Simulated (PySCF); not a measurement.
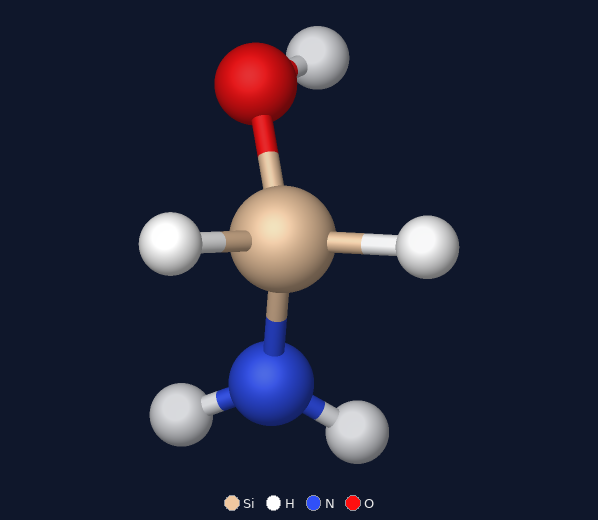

Rendered structure (ball-and-stick style). Every bond is drawn as one stick, whatever its order.

Computed geometry: PBE0-D4/def2-TZVP optimisation. No frequency run is at hand to confirm it as a minimum.

Which formula does it have?

Answer. H₅NOSi, 8 atoms: 5 hydrogen, 1 nitrogen, 1 oxygen and 1 silicon.

How many bonds of each kind are drawn?

Answer. 2 Si–H, 2 N–H, 1 O–Si, 1 N–Si, 1 O–H. Sticks follow a distance rule.

Timing: the PBE0-D4/def2-TZVP relaxation behind this (8 atoms in its input) took 24 s (wall time) on 4 threads of Arm Neoverse V2. The host was shared with other jobs.
